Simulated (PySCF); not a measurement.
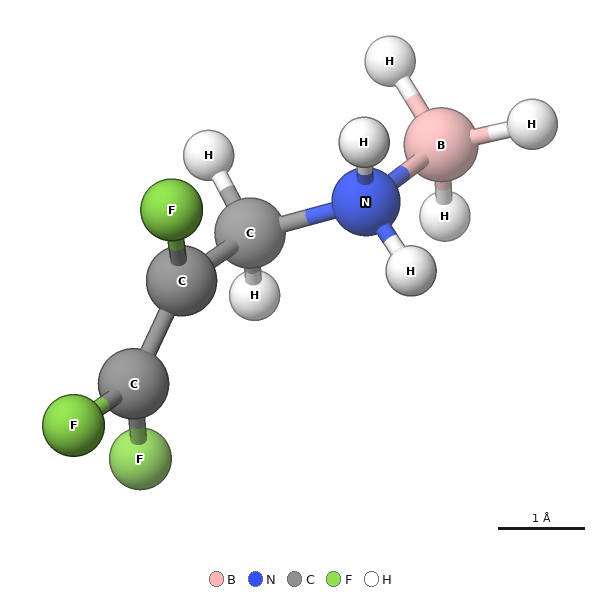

**Figure 1.** The structure (ball-and-stick view, seen at a tilt).

**NMR shielding calculation, with input and output: C3H7BF3N**

- system: C3H7BF3N, SMILES [BH3-][NH2+]CC(F)=C(F)F
- method: GIAO PBE0/pcSseg-1 NMR shielding, non-relativistic, gas phase (PySCF 2.14.0)

The geometry comes from this level: GFN2-xTB. Figures and captions count atoms from 1; the log counts them from 0 in places.

**Input file**
```
{"job": {"kind": "nmr", "xc": "PBE0", "basis": "pcSseg-1"}, "charge": 0, "multiplicity": 1}
B     -2.317389    -0.145320    -0.230555
N     -0.889764     0.187212     0.537070
C      0.261827    -0.406285    -0.131302
C      1.542555    -0.137729     0.601131
F      1.561108    -0.573721     1.878570
C      2.608881     0.491825     0.122508
F      2.663451     0.962730    -1.114859
F      3.732889     0.728741     0.772324
H     -3.147859     0.400669     0.422421
H     -2.208551     0.309430    -1.324469
H     -2.420157    -1.330546    -0.224665
H     -0.981771    -0.172486     1.483166
H     -0.818364     1.199444     0.576740
H      0.321984    -0.020114    -1.150188
H      0.086747    -1.485860    -0.182254
```

The first line tells a small driver script what to run in PySCF; the rest is the geometry in Å.

Hardware: 1 CPU thread, shared host.

Launch command:
```bash
OMP_NUM_THREADS=1 python <driver script> task.json out
```

**Output**
```
coarse grid: 13008 points
cycle   1  E = -496.8570385949  dE =  1.125e+00  |g| = 7.887e-01  |ddm| = 3.328e+00
cycle   2  E = -496.7642830664  dE =  9.276e-02  |g| = 1.137e+00  |ddm| = 1.419e+00
cycle   3  E = -496.9795175296  dE = -2.152e-01  |g| = 1.136e-01  |ddm| = 8.210e-01
cycle   4  E = -496.9819913549  dE = -2.474e-03  |g| = 3.926e-02  |ddm| = 1.284e-01
cycle   5  E = -496.9822930012  dE = -3.016e-04  |g| = 1.269e-02  |ddm| = 3.743e-02
cycle   6  E = -496.9823164001  dE = -2.340e-05  |g| = 4.112e-03  |ddm| = 1.158e-02
cycle   7  E = -496.9823197971  dE = -3.397e-06  |g| = 9.031e-04  |ddm| = 4.094e-03
final grid: 128240 points
cycle   8  E = -497.0437748522  dE = -5.502e-05  |g| = 8.060e-03  |ddm| = 2.963e-02
cycle   9  E = -497.0437653504  dE =  9.502e-06  |g| = 1.107e-02  |ddm| = 1.489e-02
cycle  10  E = -497.0437898758  dE = -2.453e-05  |g| = 1.359e-03  |ddm| = 8.276e-03
cycle  11  E = -497.0437902544  dE = -3.786e-07  |g| = 2.804e-04  |ddm| = 1.199e-03
cycle  12  E = -497.0437902681  dE = -1.364e-08  |g| = 1.426e-04  |ddm| = 3.275e-04
cycle  13  E = -497.0437902723  dE = -4.214e-09  |g| = 2.809e-05  |ddm| = 1.237e-04
cycle  14  E = -497.0437902724  dE = -1.584e-10  |g| = 7.951e-06  |ddm| = 2.851e-05
```

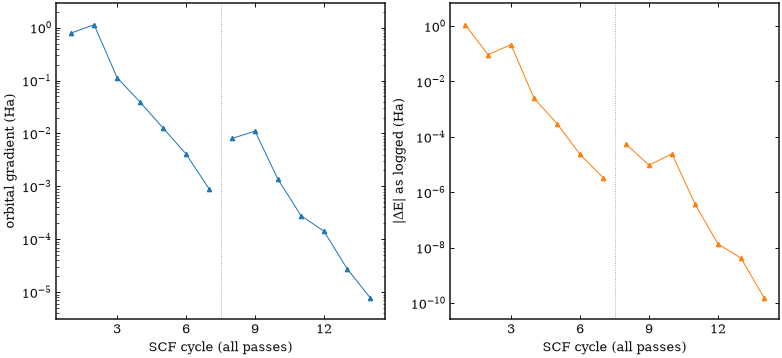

**Figure 2.** Convergence of the self-consistent field: orbital gradient and size of the energy change against the SCF cycle. The dotted line marks the change from a coarse to the final integration grid. The first 7 cycles use a coarse grid, the final grid takes over at cycle 8, and the field converges after 14 cycles in all.

```
converged SCF energy = -497.0437902724

GIAO shielding tensors (ppm)
atom      isotropic    diamagn.    paramagn.     s11        s22        s33       span
  0 B      122.265     187.026     -64.762    104.972    106.179    155.643     50.671
  1 N      211.183     319.119    -107.937    193.097    211.626    228.825     35.728
  2 C      139.332     248.165    -108.833    116.335    135.411    166.249     49.914
  3 C       51.218     252.022    -200.804     13.029     55.385     85.241     72.212
  4 F      371.927     472.041    -100.114    309.462    372.614    433.705    124.243
  5 C       19.881     250.736    -230.855    -41.725     44.191     57.177     98.902
  6 F      289.881     474.778    -184.897    255.918    291.018    322.706     66.788
  7 F      271.249     467.927    -196.677    243.711    282.262    287.774     44.064
  8 H       29.464      29.176       0.287     26.520     27.343     34.527      8.007
  9 H       29.686      29.713      -0.027     26.807     27.722     34.529      7.721
 10 H       29.657      29.478       0.179     26.764     27.658     34.549      7.785
 11 H       28.219      31.661      -3.443     20.567     27.623     36.467     15.900
 12 H       29.061      32.543      -3.481     22.294     27.047     37.843     15.549
 13 H       27.976      31.544      -3.568     23.083     28.689     32.157      9.074
 14 H       27.849      29.840      -1.990     23.089     28.070     32.389      9.300
```

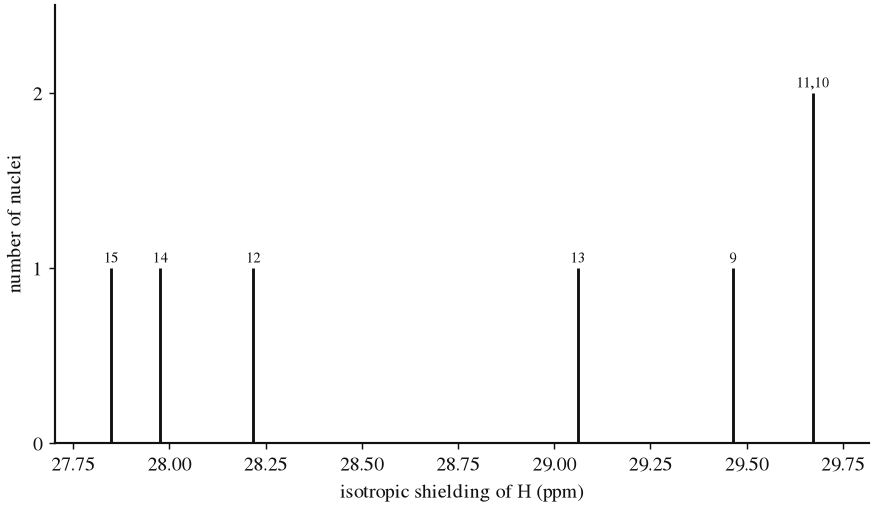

**Figure 3.** Isotropic shieldings of the hydrogen nuclei in this fixed geometry, labelled by atom number; shielding grows to the right, so chemical shift grows to the left. The least shielded is H15 (27.8 ppm), the most shielded H10 (29.7 ppm).

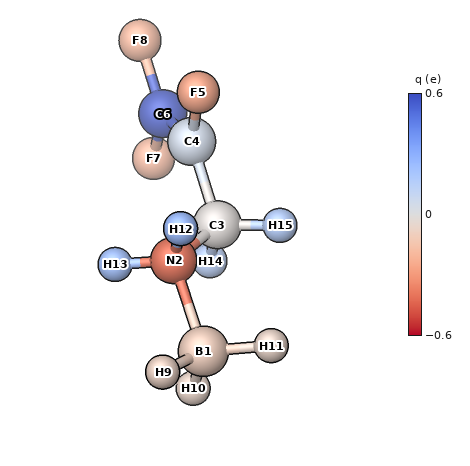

**Figure 4.** Mulliken charges, as the colour of each atom (ball-and-stick view, seen at an oblique angle; atoms are numbered from 1 in the order of the input; Mulliken charges depend strongly on the basis). By element: B −0.10, N −0.40, C −0.01 to +0.57, F −0.27 to −0.22 and H −0.07 to +0.24 e.

**Summary**

| quantity | value |
| --- | --- |
| outcome | converged |
| total energy | −497.043790 hartree |
| HOMO | −8.01 eV |
| LUMO | −0.37 eV |
| dipole moment | 3.86 D |
| isotropic shielding, B | 122.3 ppm |
| isotropic shielding, N | 211.2 ppm |
| isotropic shielding, C | 19.9 to 139.3 ppm |
| isotropic shielding, F | 271.2 to 371.9 ppm |
| isotropic shielding, H | 27.8 to 29.7 ppm |
| wall time | 27 s |
| peak memory | 0.75 GiB |

Hardware: one thread of Intel Xeon at 2.6 GHz. The machine was shared with other jobs.
